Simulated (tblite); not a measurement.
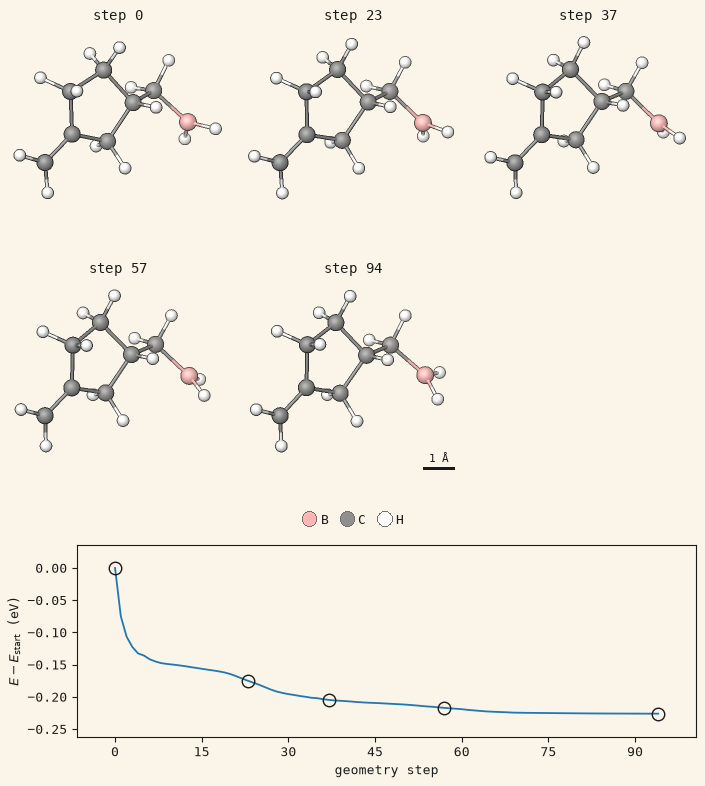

Frames of a relaxation of C$_{7}$H$_{13}$B, marked on the history of the run. Style: ball-and-stick. Shown from a free direction.

Theory: GFN2-xTB geometry optimisation, gas phase (tblite). 

Describe the path.

An H atom moves most after the best rigid fit: 0.91 Å. By element the largest moves are H 0.91 Å, C 0.17 Å, B 0.09 Å. Near-neighbour distances that change, for instance: B–C 1.599 → 1.568 Å, C–H 1.124 → 1.098 Å, C–C 1.335 → 1.321 Å, C–H 1.089 → 1.077 Å. Bond angles that change, for instance: B–C–C 112.6° → 117.1°, C–C–C 107.6° → 103.7°, C–C–C 112.6° → 108.8°. Groups turn about B–C by about 45°. The energy falls by 0.226 eV in 94 geometry steps. The run took 0.45 s on 1 thread of Intel(R) Xeon(R) 6975P-C, on a shared host. From step 0 to 23: an H atom moves most (0.24 Å), energy −0.175 eV. From step 23 to 37: an H atom moves most (0.24 Å), energy −0.030 eV. From step 37 to 57: an H atom moves most (0.29 Å), energy −0.012 eV. From step 57 to 94: an H atom moves most (0.28 Å), energy −0.009 eV.

```json
{"step": "0", "E − E(0), eV": "0.0000"}
{"step": "1", "E − E(0), eV": "-0.0749"}
{"step": "2", "E − E(0), eV": "-0.1065"}
{"step": "3", "E − E(0), eV": "-0.1226"}
{"step": "4", "E − E(0), eV": "-0.1326"}
{"step": "5", "E − E(0), eV": "-0.1358"}
{"step": "6", "E − E(0), eV": "-0.1416"}
{"step": "7", "E − E(0), eV": "-0.1451"}
{"step": "8", "E − E(0), eV": "-0.1476"}
{"step": "9", "E − E(0), eV": "-0.1488"}
{"step": "10", "E − E(0), eV": "-0.1498"}
{"step": "14", "E − E(0), eV": "-0.1549"}
{"step": "19", "E − E(0), eV": "-0.1622"}
{"step": "23", "E − E(0), eV": "-0.1750"}
{"step": "28", "E − E(0), eV": "-0.1917"}
{"step": "32", "E − E(0), eV": "-0.1986"}
{"step": "37", "E − E(0), eV": "-0.2046"}
{"step": "41", "E − E(0), eV": "-0.2073"}
{"step": "45", "E − E(0), eV": "-0.2094"}
{"step": "50", "E − E(0), eV": "-0.2118"}
{"step": "54", "E − E(0), eV": "-0.2148"}
{"step": "59", "E − E(0), eV": "-0.2183"}
{"step": "63", "E − E(0), eV": "-0.2216"}
{"step": "67", "E − E(0), eV": "-0.2236"}
{"step": "72", "E − E(0), eV": "-0.2248"}
{"step": "76", "E − E(0), eV": "-0.2251"}
{"step": "81", "E − E(0), eV": "-0.2255"}
{"step": "85", "E − E(0), eV": "-0.2258"}
{"step": "90", "E − E(0), eV": "-0.2259"}
{"step": "94", "E − E(0), eV": "-0.2260"}
```
